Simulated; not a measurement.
```sh
dft run in.yaml --threads 4 --pin off --events-out ev --progress --plain --max-ram 9574MiB
```

```yaml
crystal:
  periodic: [false, false, false]
  atoms:
    - {symbol: Al, position_ang: [-1.181309, -0.756888, 0.049192]}
    - {symbol: O, position_ang: [-0.202454, -1.610353, -1.281537]}
    - {symbol: N, position_ang: [0.182229, 0.239790, 0.163453]}
    - {symbol: C, position_ang: [0.903160, 1.271208, 0.819743]}
    - {symbol: H, position_ang: [0.412716, -0.780209, -0.944907]}
    - {symbol: Cl, position_ang: [-3.107280, -1.491718, 0.388755]}
    - {symbol: H, position_ang: [-0.394618, -1.619902, -2.225705]}
    - {symbol: H, position_ang: [1.176466, 2.092097, 0.125960]}
    - {symbol: H, position_ang: [1.858271, 0.909131, 1.251683]}
    - {symbol: H, position_ang: [0.352920, 1.746745, 1.653563]}
basis:
  gaussian: {orbitals: def2-SVP}
hamiltonian: {xc: pbe0, dispersion: d4}
phonons: {}
scf: {lower_state_search: off}
```

Geometry: start.

Describe the molecule in this file.

It has 10 atoms: 1 carbon, 5 hydrogen, 1 aluminium, 1 chlorine, 1 nitrogen and 1 oxygen (CH5AlClNO). Coordination, clear cases only: 1 O trigonal pyramidal; 1 N bent; 1 C tetrahedral.

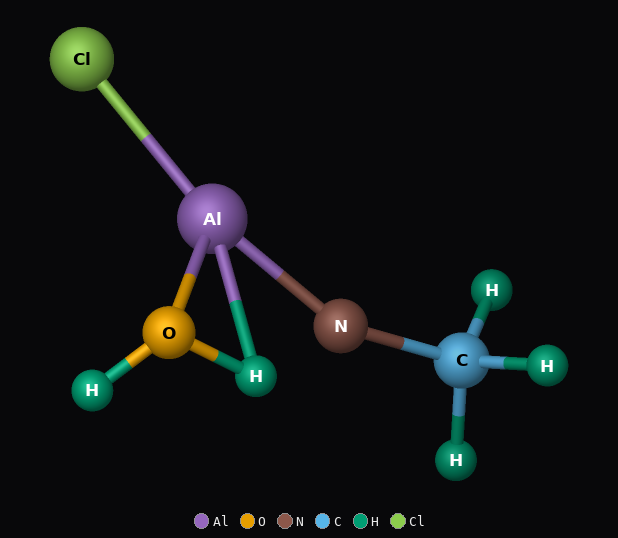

The PBE0-D4/def2-SVP run behind this (10 atoms in its input) took 56 s of wall time on 4 threads of Arm Neoverse V1. The host was shared, and the program was a development build.
